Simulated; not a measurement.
# Structural relaxation of random alloy of the monolayer 2H MoS2-MoSe2 line, x = 0.5 (75 atoms), part 3 of 3

Aim: bring random alloy of the monolayer 2H MoS2-MoSe2 line, x = 0.5 (75 atoms) to a nearby minimum of the energy and see what moves.

Kohn-Sham DFT, PBE, PAW (set soft_2, large core), plane waves.

The cell: 25 Mo, 25 Se and 25 S. The host structure and its lattice constant were typed by rule, without a check against the phase diagram. Only the Γ point is sampled in the main run, in a cell whose shortest periodic width is 14 Å.

So far. Step 3 (Relaxation): The relaxation changed the energy by -47.3 meV/atom, and atoms moved by 0.095 Å r.m.s., 0.19 Å at most. Step 6 (K-mesh 2×2×1): Forces differ from those of the single point at the relaxed geometry by 2.8 meV/Å r.m.s.; the energy by -0.61 meV/atom and the gap by -0.11 eV. It took 11 s and 18 cycles; the reference's time can't be set against it, since the two runs asked for unlike analyses.

## 7. Functional HSE06

HSE06 mixes in a quarter of exact exchange at short range, which counters self-interaction, at a higher cost.

This step: Kohn-Sham DFT, HSE06, PAW (set soft_2, large core), plane waves.

Input file input.yaml:

```yaml
crystal:
  lattice:
    - [16.25, 0.0, 0.0]
    - [-8.125, 14.07291, 0.0]
    - [0.0, 0.0, 18.5]
  atoms:
    [... the 75 atom lines of step 5 ...]
kpoints:
  mp_grid: { grid: [1, 1, 1] }
hamiltonian:
  xc: hse06
  pseudopotentials: { kind: paw, core: large }
scf:
  occupations: { method: fermi_dirac, width: 0.025 }
output:
  forces: true
  populations: true
  dos:
    method: { smearing: { sigma: 0.08 } }
    de: 0.05
    projected: { site_lists: { Mo: [Mo], S: [S], Se: [Se] } }
  eigenvalues: true
```

Run with:

```bash
$ dft run input.yaml --threads 6 --pin off --max-ram 102400MiB --backend cuda --events-out ev --progress --plain --runs-dir out
```

Numbers of over 12 decimals in the logs are rounded to 6 here.

What it wrote:

```text
[...]
GPU FFT provider: cuFFT
GPU libraries: cuBLAS 13.8.2, cuFFT 12.4.0, cuSOLVER 12.3.4
Crystal: 75 atoms, lattice volume = 4230.669 Å³
Basis set: ecut = 420 eV, 82609 PW (Γ), exchange–correlation on 240×240×250 points (8 copies of the dense FFT grid, shifted against one another)
Bands: 400, of which v1, the nominal top of the filled ones, is band 325 counted from 1 (324 counted from 0)
Symmetry: 1 space group operations
[...]
k-points: 1
[...]
GPU buffer pool allocated for 1800000 grid points (all kernels)
[...]
SCF iter   1: F=—  HF=-210997.878794 eV  |F-HF|=—  |Δ(HF+E_count)|=         —  Δρ=4.65e-2  dr2=1.40e2  ethr=2.17e-2  ⟨swp⟩=2.0  Hψ=1960  notcnv=0
[...]
SCF iter   4: F=—  HF=-210966.336949 eV  |F-HF|=—  |Δ(HF+E_count)|=    7.52e0  Δρ=6.81e-3  dr2=1.97e0  ethr=3.88e-4  ⟨swp⟩=14.0  Hψ=1989  notcnv=0
eigensolver tolerance schedule: the retry pair's looser diagonalisation over-reported the residual by 0.28 of it (diagonalisation noise at 0.30 of the residual, at the tolerance the schedule requests for it); recorded, not acted on — ethr = c·dr2/N_el stays at c = 1.0e-1
SCF iter   5: F=—  HF=-210967.011142 eV  |F-HF|=—  |Δ(HF+E_count)|=   6.74e-1  Δρ=7.55e-3  dr2=1.04e1  ethr=3.04e-4  ⟨swp⟩=13.0  Hψ=1213  notcnv=0  defer=8  recentre
SCF iter   6: F=—  HF=-210966.198269 eV  |F-HF|=—  |Δ(HF+E_count)|=   8.13e-1  Δρ=2.86e-3  dr2=7.01e-1  ethr=3.04e-4  ⟨swp⟩=12.0  Hψ=1166  notcnv=0  defer=9
[...]
SCF iter  12: F=—  HF=-210966.132765 eV  |F-HF|=—  |Δ(HF+E_count)|=   1.04e-4  Δρ=8.91e-5  dr2=6.02e-4  ethr=2.40e-7  ⟨swp⟩=4.0  Hψ=742  notcnv=0  defer=4
SCF iter  13: F=-210966.132625 eV  HF=-210966.132720 eV  |F-HF|=9.49e-5  |Δ(HF+E_count)|=   4.44e-5  Δρ=5.43e-5  dr2=1.36e-4  ethr=9.26e-8  ⟨swp⟩=3.0  Hψ=737  notcnv=0  defer=4
SCF 1 stopped early in 13 iterations: F = -210966.132625 eV  dr2 = 1.36e-4
[...]
GPU FFT provider: cuFFT
GPU libraries: cuBLAS 13.8.2, cuFFT 12.4.0, cuSOLVER 12.3.4
[...]
GPU buffer pool allocated for 1800000 grid points (all kernels)
[...]
Exchange kernel: α = 0.2500, screened, ω = 0.2079 Å⁻¹, Wigner–Seitz truncation, v(0) = 1035.9488 eV·Å³, q-mesh 1×1×1, nearest image of the exchange supercell L = 16.25 Å, pair-density grid 72×72×80, without the augmentation charges, whose exchange is taken in its separable form (sized by the pseudopotential files, 96×96×125 at the most)
Frozen-core exchange: fock
SCF iter   1: F=—  HF=-211065.363024 eV  |F-HF|=—  |Δ(HF+E_count)|=         —  Δρ=6.88e-3  dr2=4.23e0  ethr=2.08e-7  ⟨swp⟩=11.0  Hψ=2734  notcnv=0  reapply=1
[...]
SCF iter  10: F=—  HF=-211064.759247 eV  |F-HF|=—  |Δ(HF+E_count)|=   4.17e-4  Δρ=6.25e-5  dr2=2.25e-4  ethr=2.45e-8  ⟨swp⟩=5.0  Hψ=994  notcnv=0
SCF iter  11: F=-211064.759192 eV  HF=-211064.759214 eV  |F-HF|=2.27e-5  |Δ(HF+E_count)|=   3.24e-5  Δρ=3.55e-5  dr2=4.01e-5  ethr=2.45e-8  ⟨swp⟩=3.0  Hψ=734  notcnv=0
SCF 2 stopped early in 11 iterations: F = -211064.759192 eV  dr2 = 4.01e-5
  Residual-converged pass: ⟨swp⟩=5.0  Hψ=1419  notcnv=0  max |occ|·‖R‖ = 4.9e-6 eV (tolerance 6.7e-6 eV)  dr2=3.93e-5  dr2_onsite=2.89e-6  max |Δocc| = 0.0e0
hybrid outer 1: dexx = +2.630e-1 eV, tail = 1.63e-4 eV
GPU FFT provider: cuFFT
GPU libraries: cuBLAS 13.8.2, cuFFT 12.4.0, cuSOLVER 12.3.4
GPU buffer pool allocated for 1800000 grid points (all kernels)
[...]
Frozen-core exchange: fock
SCF iter   1: F=—  HF=-211064.758682 eV  |F-HF|=—  |Δ(HF+E_count)|=         —  Δρ=2.56e-5  dr2=5.91e-5  ethr=1.25e-7  ⟨swp⟩=11.0  Hψ=1402  notcnv=0  reapply=1
[...]
SCF iter   9: F=—  HF=-211064.758682 eV  |F-HF|=—  |Δ(HF+E_count)|=   3.40e-7  Δρ=1.30e-6  dr2=1.01e-7  ethr=1.39e-11  ⟨swp⟩=9.0  Hψ=1155  notcnv=0  defer=4
SCF iter  10: F=-211064.758682 eV  HF=-211064.758682 eV  |F-HF|=3.26e-9  |Δ(HF+E_count)|=   1.41e-8  Δρ=5.10e-7  dr2=1.14e-8  ethr=1.39e-11  ⟨swp⟩=5.0  Hψ=745  notcnv=0  defer=3
SCF 3 converged in 10 iterations: F = -211064.758682 eV  dr2 = 1.14e-8
[...]
hybrid outer 2: dexx = +6.620e-6 eV, tail = 3.59e-8 eV, Δε = 2.54e-3 eV (about 4.49e-5 eV left of the loop's levels), ΔF = 3.12e-3 eV/Å (tail 4.38e-4)
hybrid SCF converged: 2 outer / 21 inner (+13 warm-up), last move |dexx| = 6.62e-6 eV, tail = 3.59e-8 eV
Stability not checked: this state was not tested for a lower state beside it, because the functional holds exact exchange (a hybrid, or Hartree-Fock), whose exchange loop this test does not read (fock_operator; see scf.lower_state_search)
Free energy (F): -211064.758683 eV
Frozen-core exchange: fock
[...]
Internal energy: -211064.758683 eV  (E = F + TS)
E sigma→0 (E₀):  -211064.758683 eV
Fermi energy:    0.408228 eV
[...]
Σ components = -211064.758683   (vs F -211064.758683, Δ=2.91e-11)
--- Forces (eV/Å), atoms counted from 1 ---
  atom   1  Mo    -0.02187600    -0.01532153    -0.02354223
  atom   2  Se     0.00032371     0.00034563    -0.56336936
  atom   3  Se    -0.00603309     0.00492820     0.56889819
  atom   4  Mo    -0.03257123    -0.01256625    -0.05729472
[...]
atom  75  Se     0.00724032     0.01193472     0.56875120
  max |Σ_I F_I| component: 3.41e-4 eV/Å
--- Band table (eV) ---
[...]
--- Löwdin populations: 75 sites ---
  site symbol       q [e]
     0     Mo     13.6325
     1     Se      6.0561
     2     Se      6.0702
[...]
74     Se      6.0622
  spilling = 0.008207 (of n_electrons = 650.000000)
```

It took 22 s on 1 × NVIDIA H100 80GB HBM3 with 6 threads of AMD EPYC 7R13 (Zen 3), shared host; peak memory 3.2 GiB.

That memory is the host's; the program planned up to 10.4 GiB on the GPU.

Geometry and reference: those of the single point at the relaxed geometry.

Forces differ from those of the single point at the relaxed geometry by 255 meV/Å r.m.s.; the gap by +0.59 eV. It took 22 s and 34 cycles; the reference's time can't be set against it, since the two runs asked for unlike analyses.

The run gave:

```
free energy                                      : -211064.7587 eV
free energy per atom                             : -2814.1968 eV/atom
SCF cycles                                       : 34
r.m.s. force component                           : 0.2548 eV/Å
longest force                                    : 0.5893 eV/Å
Fermi energy                                     : 0.4082 eV
gap (highest filled to lowest empty level) : 2.437 eV
spilling of the projection                       : 0.008207
```

Length of the force by element:

```
element  coordination  atoms  mean length of the force (eV/Å)  spread   least    most
     Mo           all     25                           0.0336    0.02  0.0093  0.0704
      S           all     25                            0.501  0.0117   0.487   0.520
     Se           all     25                            0.576  0.0073   0.563   0.589
```

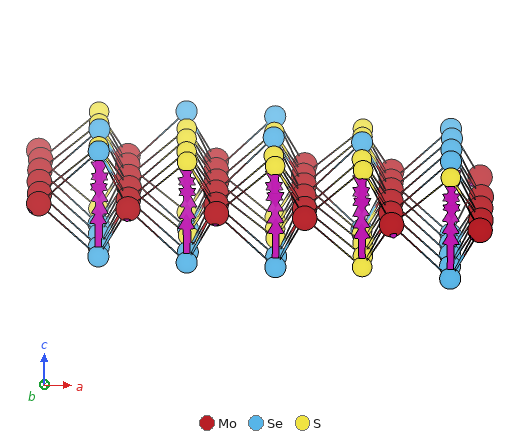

Forces as arrows; the longest in the cell is 0.589 eV/Å. Bonds to atoms that aren't drawn are left out. Some periodic images of atoms are drawn too.

Löwdin charges by element (they lack the spilled electrons, 0.071 e an atom on average):

```
element  coordination  atoms  mean charge (e)  spread    least     most
     Mo           all     25            0.380  0.0072    0.361    0.391
      S           all     25           -0.104  0.0031   -0.111  -0.0994
     Se           all     25          -0.0616  0.0054  -0.0754  -0.0538
```

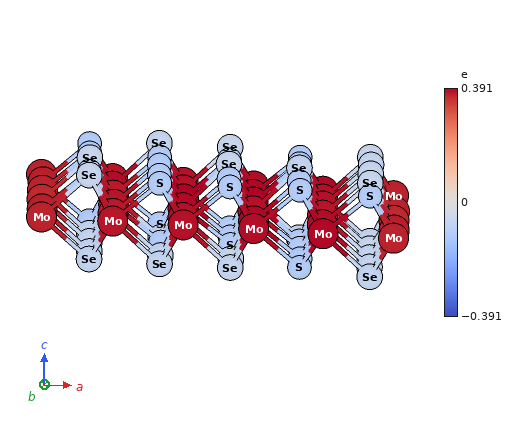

Atoms coloured by Löwdin charge. Bonds to atoms that aren't drawn are left out. Some periodic images of atoms are drawn too.

Density of states as counts of states in windows of 1 eV (from the Fermi level), total and the larger projections:

```
from (eV)  to (eV)  total  Mo d  Se p   S p
      -14       -8    0.0   0.0   0.0   0.0
       -8       -7   15.3   3.9   3.8   5.9
       -7       -6   58.6  16.4  17.1  21.1
       -6       -5   57.2  16.2  15.5  19.1
       -5       -4   62.4  18.7  19.7  21.3
       -4       -3   65.2  21.8  22.4  18.5
       -3       -2   52.9  15.1  20.2  15.1
       -2       -1   38.4  26.3   5.7   5.0
       -1        1    0.0   0.0   0.0   0.0
        1        2   77.5  51.0  12.3   9.8
```

Between -26 and -14 eV lie 100 more states.

The stored curve holds about 450 of the 650 electrons; the rest, give or take the few that broadening carries across the Fermi level, lie in deeper levels below its range.

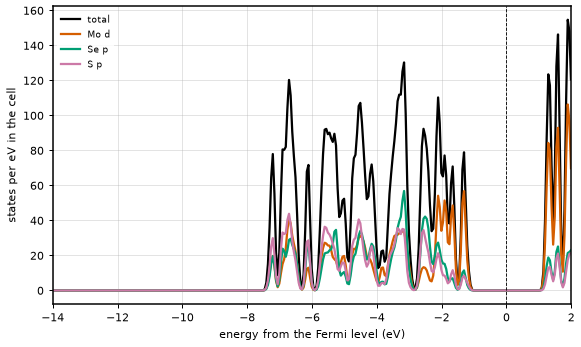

Total and projected density of states, with the broadening of the input.

The levels nearest the highest filled one (over half full), pooled over k-points and spins:

```
level less the highest filled one (eV)  occupation
                                -0.129           2
                                -0.126           2
                                -0.121           2
                               -0.0978           2
                               -0.0963           2
                                     0           2
                                  2.44           0
                                  2.45           0
                                  2.46           0
                                  2.49           0
                                  2.50           0
                                  2.51           0
```

## 8. Functional PBEsol

PBEsol restores the gradient expansion of exchange for slowly varying densities and usually gives shorter bonds in solids than PBE.

This step: Kohn-Sham DFT, PBEsol, PAW (set soft_2, large core), plane waves.

input.yaml: that of step 7 with these lines changed.

```diff
@@ -10,3 +10,3 @@
 hamiltonian:
-  xc: hse06
+  xc: pbesol
   pseudopotentials: { kind: paw, core: large }
```

What it wrote:

```text
[...]
GPU FFT provider: cuFFT
GPU libraries: cuBLAS 13.8.2, cuFFT 12.4.0, cuSOLVER 12.3.4
Crystal: 75 atoms, lattice volume = 4230.669 Å³
Basis set: ecut = 420 eV, 82609 PW (Γ), exchange–correlation on 240×240×250 points (8 copies of the dense FFT grid, shifted against one another)
Bands: 400, of which v1, the nominal top of the filled ones, is band 325 counted from 1 (324 counted from 0)
Symmetry: 1 space group operations
[...]
k-points: 1
[...]
GPU buffer pool allocated for 1800000 grid points (all kernels)
[...]
SCF iter   1: F=—  HF=-207987.731607 eV  |F-HF|=—  |Δ(HF+E_count)|=         —  Δρ=4.69e-2  dr2=1.40e2  ethr=3.10e-3  ⟨swp⟩=10.0  Hψ=2301  notcnv=0
[...]
SCF iter  17: F=—  HF=-207954.304227 eV  |F-HF|=—  |Δ(HF+E_count)|=   7.34e-8  Δρ=1.59e-6  dr2=2.62e-7  ethr=7.52e-11  ⟨swp⟩=2.0  Hψ=522  notcnv=0  defer=51
SCF iter  18: F=-207954.304227 eV  HF=-207954.304227 eV  |F-HF|=5.12e-8  |Δ(HF+E_count)|=   1.75e-9  Δρ=9.72e-7  dr2=8.38e-8  ethr=1.54e-11  ⟨swp⟩=15.0  Hψ=2535  notcnv=0
SCF 1 converged in 18 iterations: F = -207954.304227 eV  dr2 = 8.38e-8
[...]
SCF converged after 18 iterations
Free energy (F): -207954.304227 eV
[...]
Internal energy: -207954.304227 eV  (E = F + TS)
E sigma→0 (E₀):  -207954.304227 eV
Fermi energy:    0.502748 eV
[...]
Σ components = -207954.304227   (vs F -207954.304227, Δ=0.00e0)
--- Forces (eV/Å), atoms counted from 1 ---
  atom   1  Mo    -0.00736316    -0.00179444    -0.00785608
  atom   2  Se    -0.00236051    -0.00492577    -0.40685583
  atom   3  Se    -0.00480609     0.00724209     0.39454334
  atom   4  Mo    -0.00322331    -0.00491691    -0.00731674
[...]
atom  75  Se    -0.00078878     0.00942819     0.39664552
  max |Σ_I F_I| component: 7.10e-6 eV/Å
--- Band table (eV) ---
[...]
--- Löwdin populations: 75 sites ---
  site symbol       q [e]
     0     Mo     13.6829
     1     Se      6.0416
     2     Se      6.0567
[...]
74     Se      6.0487
  spilling = 0.007636 (of n_electrons = 650.000000)
```

It took 3.9 s on 1 × NVIDIA H100 80GB HBM3 with 6 threads; peak memory 1.8 GiB.

That memory is the host's; the program planned up to 7.5 GiB on the GPU.

Geometry and reference: those of the single point at the relaxed geometry.

Forces differ from those of the single point at the relaxed geometry by 180 meV/Å r.m.s.; the gap by -0.0069 eV.

## 9. What each setting buys

Differences are against the single point at the relaxed geometry (Kohn-Sham DFT, PBE, PAW (set soft_2, large core), plane waves), whose r.m.s. force component is 0.00162 eV/Å. Energies are set beside the reference only for runs with its functional, potentials and electron count. Times are for 1 × NVIDIA H100 80GB HBM3 with 6 threads of AMD EPYC 7R13 (Zen 3), shared host. The reference's time includes grids, which some other runs skip.

```
              run  Δ force, r.m.s. (meV/Å)  Δ energy (meV/atom)  Δ gap (eV)  cycles   time  host memory (GiB)  planned on the GPU (GiB)
        reference                        -                    -           -      18  7.5 s                1.9                       7.5
     k-mesh 2×2×1                     2.83               -0.607      -0.110      18   11 s                3.9                        36
 functional HSE06                      255                    -       0.591      34   22 s                3.2                        10
functional PBEsol                      180                    -     -0.0069      18  3.9 s                1.8                       7.5
```

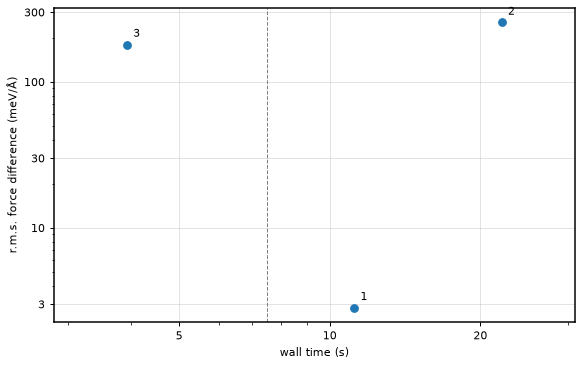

Force difference from the reference against wall time; the dashed line marks the reference's time. Points: 1 k-mesh 2×2×1; 2 functional HSE06; 3 functional PBEsol.

## 10. Outcome

```
energy change in the relaxation                  : -47.28 meV/atom
r.m.s. displacement                              : 0.095 Å
largest displacement                             : 0.191 Å
free energy per atom                             : -2812.8845 eV/atom
r.m.s. force component                           : 0.00162 eV/Å
gap (highest filled to lowest empty level) : 1.845 eV
potential in mid-vacuum, over the Fermi level    : 4.755 eV
wall time of the 6 DFT runs                      : 63 s
```

What this shows: Relaxation lowers the energy by 47.3 meV/atom and moves atoms by 0.095 Å r.m.s.; the r.m.s. force component goes from 0.80 to 0.0016 eV/Å. By the final cutoffs no bond was broken or made. First to last step the energy falls by 3.546 eV; the largest move, 0.19 Å, is that of S54. The Mo-S bonds go from 2.480 Å (spread 0.027) to 2.413 Å (spread 0.004). Counting bonds as in the table, all Mo atoms have 6, all S atoms have 3 and all Se atoms have 3 bonded neighbours. The highest filled and lowest empty levels differ by 1.85 eV at Γ alone; the mesh holds the band edges only if they fold onto it, so the gap at this level can be narrower or closed, and states at the surface or the caps may set it. The potential stands 5.70 eV above the highest filled level over the upper face and 5.63 eV under the lower one, a reading of the ionisation potential at this level on the run's k-points, but a rough one: there is no dipole correction, and the values are taken inside the vacuum, not at the faces.

Among the changes of functional, dispersion, potentials or spin set against this reference, functional HSE06 moves the forces most, by 255 meV/Å r.m.s. The gap changes by +0.59 eV with HSE06.

[Logs are printed without paths, hosts, clocks, repeated set-up lines and the standing remarks that a program may print on its own settings, such as how far it seeks lower states.]

[Hosts, paths, dates, database ids (printed as entryN), source tags and the programs' standing remarks are cut or masked in the printed files.]
